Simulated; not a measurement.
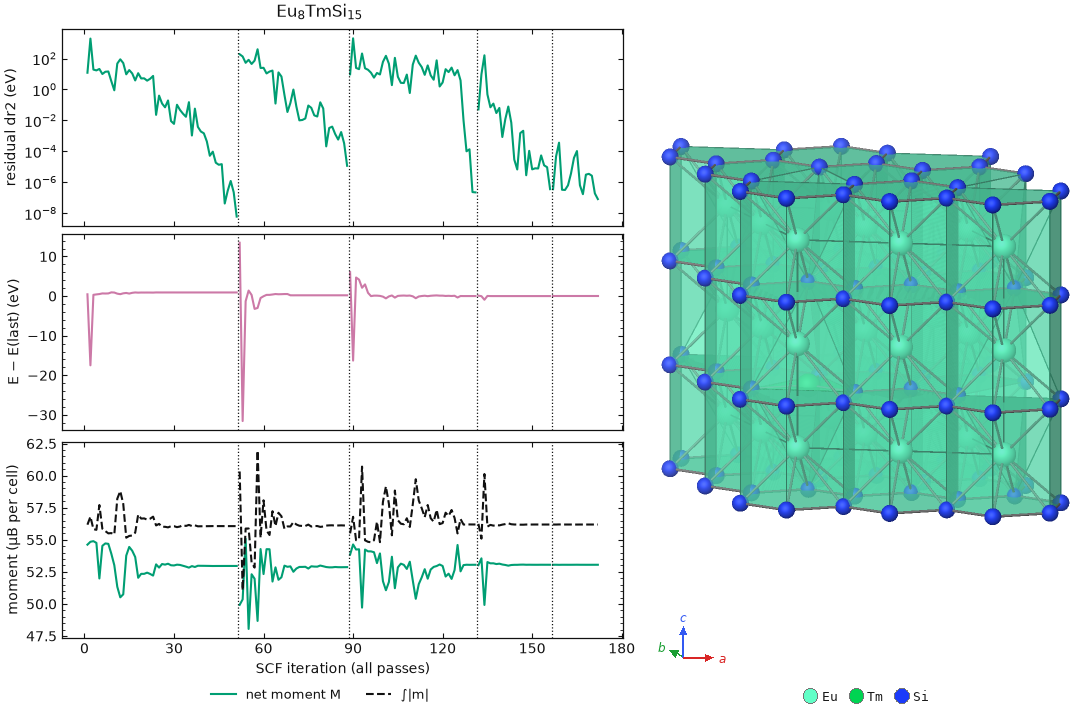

Beside the plot: the structure.

The plot shows the SCF iterations of a calculation: density residual dr2, Harris–Foulkes energy less its last value, magnetic moments. Each stretch between dotted lines is the SCF of one geometry step of a relaxation. The run starts from the density of an earlier run. dr2 is the charge part; the magnetisation has a residual of its own.

System: Eu$_{8}$TmSi$_{15}$ (defect cell, 24 atoms in the cell).
Method: DFT PBEsol, scalar-relativistic, plane waves, PAW; cutoff 420 eV, 3×3×3 k-mesh, Gaussian smearing of 0.05 eV, collinear spins.

**Did the calculation converge?**

Converged, in 172 iterations in all. There are 5 passes, of 51, 37, 43, 25 and 16 iterations. In pass 1 (steps counted along the axis), the residual falls unevenly and jumps up by a factor of two or more 10 times on the way down, most sharply at step 2 (by a factor of about 200). After iteration 124 the program gave up density mixing and went on by direct minimisation of the free energy. The state reached needn't be the lowest one. The relaxation met its thresholds.

**How do the moments develop?**

The net moment goes from 54.6 to 53.1 μB per cell. ∫|m| ends at 56.2 μB.

Cost: the PBEsol relaxation behind this (24 atoms in its input) took 13 min on 8 threads of Arm Neoverse V1, with a peak memory of 5.1 GiB. The command was `dft run input.yaml --threads 8 --pin off --max-ram 14336MiB --backend cpu --events-out ev --progress --plain --runs-dir out`. The host was shared, so the time is rough. The program was a development build.
